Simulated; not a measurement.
# CHO$_{2}$ (doublet): what the fields show

```yaml
atoms:
  - { symbol: O, position_ang: [-1.1602, 0.0051, 0.5249] }
  - { symbol: C, position_ang: [-0.0508, -0.0696, 0.0697] }
  - { symbol: O, position_ang: [1.0109, -0.7254, 0.1129] }
  - { symbol: H, position_ang: [0.2557, 0.7297, -0.7279] }
```

These are results of an electronic-structure code, UKS PBE0-D4/cc-pVDZ, not measurements.

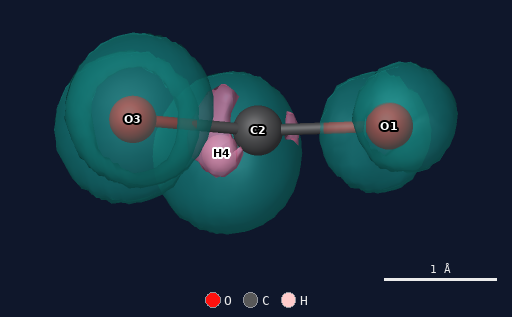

Figure 1. Isosurfaces of the spin density (α minus β) at +0.05 (teal) and −0.05 e/Å³ (pink), seen from one side.

Where is the unpaired spin?

Answer. The unpaired spin (1 electron) lies mostly on O3 (about 0.5), H4 (about 0.2), O1 (about 0.2) and C2 (about 0.1), in electrons by Hirshfeld's partition.

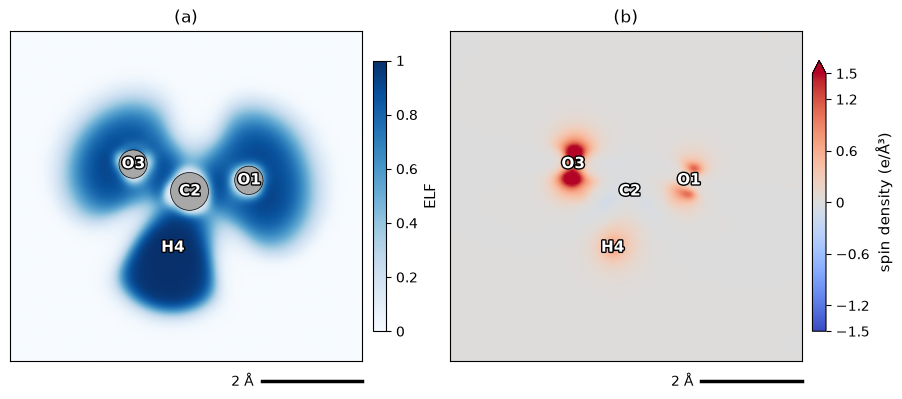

Figure 2. (a) electron localisation function; (b) spin density on the molecular plane. Grey discs cover the atomic cores in the ELF map.

Read the bonding off the picture.

Answer. The section cuts through O, C and H sites.
C–O (1.20 Å): the ELF peaks at about 0.85 between the atoms (a multiple bond).
C–H (1.17 Å): the ELF climbs to about 1 towards the hydrogen, as it does in any bond to H (an ordinary covalent bond to hydrogen).
C–O (1.25 Å): the ELF peaks at about 0.85 between the atoms; a polar covalent bond.
The ELF also peaks beside O1 and O3, away from the bonds: non-bonding electrons, paired or unpaired.

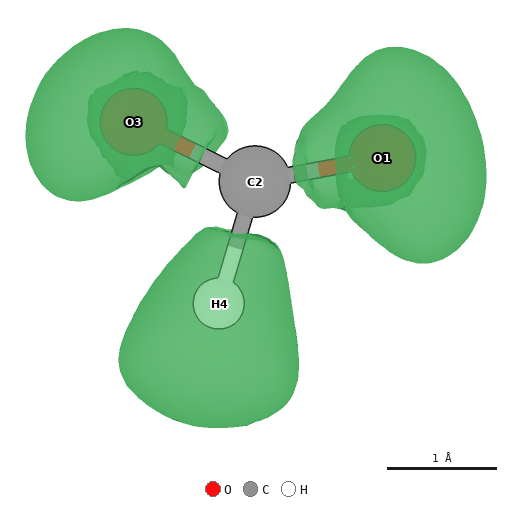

Figure 3. Isosurface of the electron localisation function at 0.75 (green), seen across its widest extent. Core shells and regions of very low density are left out.

Identify the bonds, lone pairs and shells in this picture.

Answer. At this value the surface marks out one region around a hydrogen nucleus and two regions on O in which the atom's valence shell and bonds are merged.

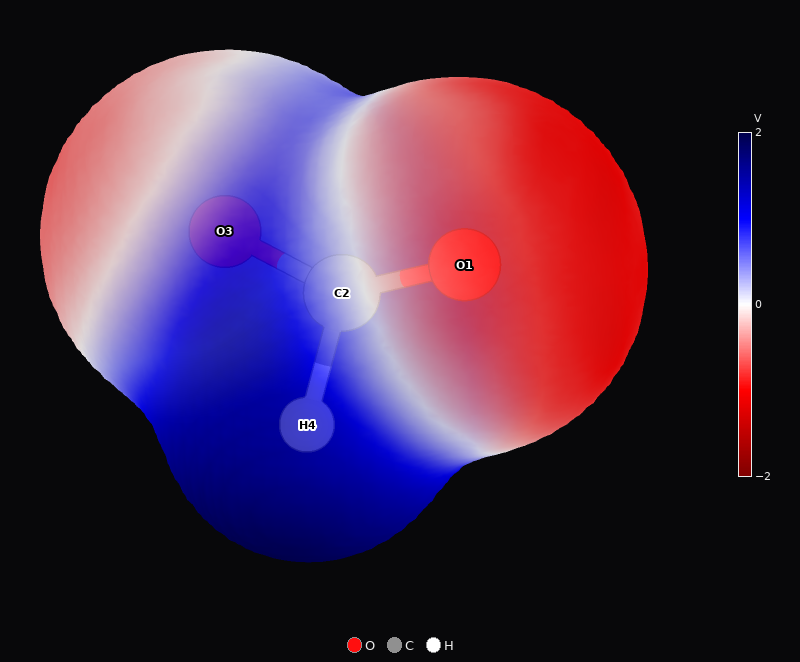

Figure 4. The molecular electrostatic potential painted on the density surface at 0.002 e/bohr³, seen at a tilt; the colour scale runs from red (negative) to blue (positive).

Where is the surface potential most negative and most positive?

Answer. The most negative region (about −1.0 V) lies over O1, the most positive (about +2.0 V) over H4. O1 is a likely acceptor of a hydrogen bond.

The PBE0-D4/cc-pVDZ relaxation behind this (4 atoms in its input) needed 23 s of wall time on one thread of Arm Neoverse V2, with a peak memory of 0.11 GiB. The command was `dft run input.yaml --threads 1 --pin off --max-ram 2048MiB --backend cpu --events-out ev --progress --plain --runs-dir out`. The host was shared with other jobs. The program was a development build.
